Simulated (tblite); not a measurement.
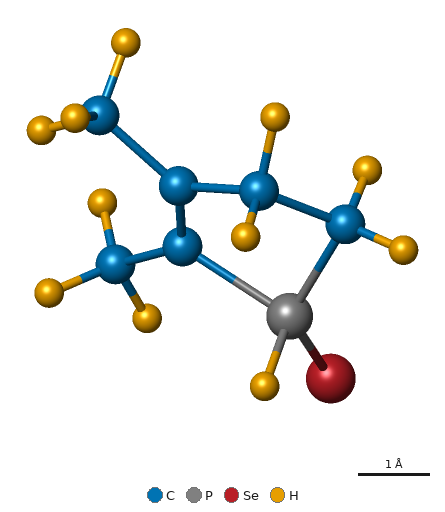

C₆H₁₁PSe, before the relaxation. Style: ball-and-stick. Shown from a free direction.

Method: tblite, GFN2-xTB geometry optimisation, gas phase.

```xyz
19

C     0.3733    2.1604    0.0810
C    -0.1388    0.7394    0.0523
C     0.6435   -0.2961   -0.1662
C     2.1008   -0.3711   -0.4682
P    -0.3770   -1.8018   -0.0897
Se    0.5747   -3.4074    0.1899
C    -1.6319   -0.9654    0.9321
C    -1.5293    0.3901    0.3082
H     0.3204    2.5679    1.1089
H     1.4094    2.2146   -0.2801
H    -0.3264    2.7929   -0.5546
H     2.7394    0.0691    0.2985
H     2.4130   -1.4525   -0.5076
H     2.2942    0.0804   -1.4512
H    -0.9945   -1.8629   -1.3831
H    -2.6053   -1.4512    0.9044
H    -1.1785   -0.9411    1.9497
H    -2.1593    0.4255   -0.6099
H    -1.9375    1.1184    1.0664
```

> Where does the relaxation end?

Se6 moves most after the best rigid fit: 0.61 Å. Largest moves by element: Se 0.61 Å, H 0.46 Å, C 0.17 Å, P 0.09 Å. Near-neighbour distances that change, for instance: P5–Se6 1.887 → 2.077 Å, C2–C8 1.456 → 1.509 Å, C1–H11 1.137 → 1.089 Å, C4–H13 1.126 → 1.090 Å. Among the angles between lasting bonds that change: Se6–P5–C7 130.9° → 119.4°, P5–C7–C8 97.8° → 105.4°, Se6–P5–H15 108.3° → 114.2°. Over 97 geometry steps the energy falls by 1.093 eV. Cost: 0.76 s on 1 thread of Arm Neoverse V1, on a shared host.

Final geometry:

```xyz
19

C     0.3810    2.1681    0.1428
C    -0.0824    0.7510    0.1073
C     0.6596   -0.3064   -0.2363
C     2.0965   -0.3601   -0.6332
P    -0.2940   -1.8453   -0.0888
Se    0.5897   -3.5081    0.7876
C    -1.6884   -1.0046    0.7712
C    -1.5274    0.4828    0.4490
H     0.3315    2.5469    1.1637
H     1.4003    2.2650   -0.2176
H    -0.2699    2.7902   -0.4705
H     2.7003    0.3310   -0.0485
H     2.4728   -1.3711   -0.4736
H     2.2147   -0.1152   -1.6894
H    -0.7959   -2.0728   -1.3793
H    -2.6597   -1.4087    0.4833
H    -1.5458   -1.1920    1.8405
H    -2.1446    0.7526   -0.4137
H    -1.8481    1.1057    1.2863
```

The end point in the same view:

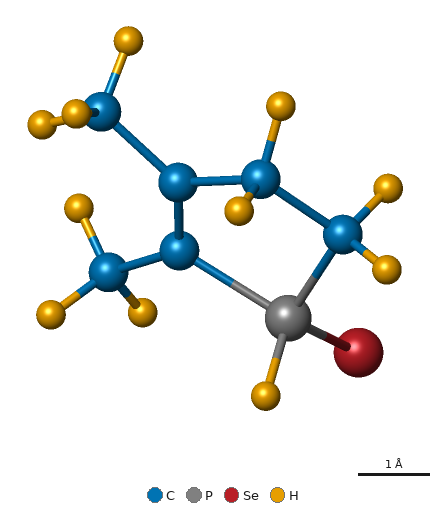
